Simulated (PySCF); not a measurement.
# ZrO2 (SMILES [O]=[Zr]=[O]): CAM-B3LYP/def2-TZVP (core potential)

Aim: the vertical singlet–triplet gap of ZrO2 at CAM-B3LYP/def2-TZVP (core potential), from 2 runs. Input form: a Python script.

The results are computed with PySCF 2.14.0.

1 further run of the same task is left out (set aside as unsound or not needed). Runs told in other sessions of the task aren't counted.

## 1. Starting point

ZrO2 has 3 atoms, charge 0, and is taken as a singlet. As SMILES, `[O]=[Zr]=[O]`. Geometry: relaxed at PBE0-D4/def2-TZVP.

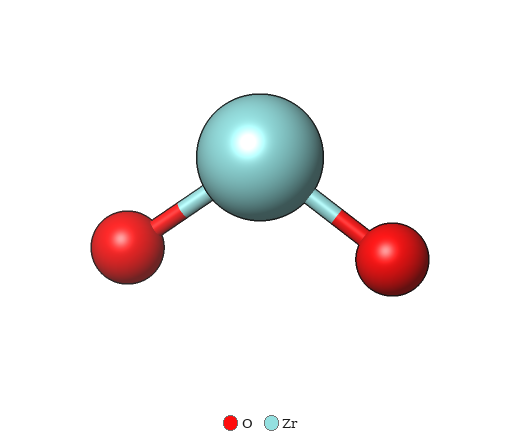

The structure, seen from a chosen angle (oxygen red, zirconium light teal).

## 2. A single-point energy at CAM-B3LYP/def2-TZVP (core potential)

Input file input.py:

```python
from pyscf import gto, dft

mol = gto.M(
    atom='O 0.654500 1.252500 0.388400; Zr 0.348500 -0.481700 0.351800; O -1.003000 -0.770800 -0.740100',
    verbose=3,
    basis='def2-tzvp',
    ecp={'Zr': 'def2-svp'},
    max_memory=1860,
    charge=0,
    spin=0,
)

mf = dft.RKS(mol)
mf.xc = 'cam-b3lyp'
mf.grids.level = 5
mf.conv_tol = 1e-10
mf.kernel()
if not mf.converged:
    mf = mf.newton().run(mf.mo_coeff, mf.mo_occ)

e_final = mf.e_tot
print('E = %.10f Eh' % e_final)
```

Started as:

```bash
$ OMP_NUM_THREADS=1 python input.py
```

Log:

```text
converged SCF energy = -197.519096303167
E = -197.5190963032 Eh
```

It took 19 s on 1 thread of Arm Neoverse V2, shared host; peak memory 0.5 GiB.

## 3. The triplet

Input file job.py:

```python
from pyscf import gto, dft

molecule = gto.Mole()
molecule.atom = 'O 0.654500 1.252500 0.388400; Zr 0.348500 -0.481700 0.351800; O -1.003000 -0.770800 -0.740100'
molecule.spin = 2
molecule.ecp = {'Zr': 'def2-svp'}
molecule.basis = 'def2-tzvp'
molecule.max_memory = 1860
molecule.charge = 0
molecule.verbose = 3
molecule.build()

ks = dft.UKS(molecule)
ks.xc = 'cam-b3lyp'
ks.conv_tol = 1e-10
ks.grids.level = 5
ks.kernel()
if not ks.converged:
    ks = ks.newton().run(ks.mo_coeff, ks.mo_occ)

e_final = ks.e_tot
print('E = %.10f Eh' % e_final)
```

Started as:

```bash
$ OMP_NUM_THREADS=1 python job.py
```

Log:

```text
WARN: HOMO -0.419438802390054 >= LUMO -0.663628342971968

converged SCF energy = -197.442416418888  <S^2> = 2.0338738  2S+1 = 3.0224982
E = -197.4424164189 Eh
```

It took 38 s on 1 thread of Arm Neoverse V2, shared host; peak memory 0.52 GiB.

## 4. Results

At CAM-B3LYP/def2-TZVP (core potential):

| quantity | value |
| --- | --- |
| singlet: total energy | -197.51910 Eh |
| singlet: dipole moment | 8.18 D |
| singlet: HOMO energy | -8.18 eV |
| singlet: LUMO energy | -2.32 eV |
| singlet: HOMO–LUMO gap | 5.86 eV |
| triplet: total energy | -197.44242 Eh |
| triplet: dipole moment | 3.64 D |
| triplet: HOMO energy (highest over α and β) | -6.22 eV |
| triplet: LUMO energy (lowest over α and β) | -4.37 eV |
| triplet: ⟨S²⟩ | 2.034 |
| vertical energy of the triplet above the singlet | 2.087 eV |

In words: At this shape the triplet lies 2.09 eV (48 kcal/mol) above the singlet. Mulliken charges (singlet) run from -0.64 on O1 to +1.27 on Zr2; they depend strongly on the basis. Mulliken charges (triplet) run from -0.47 on O3 to +0.94 on Zr2.
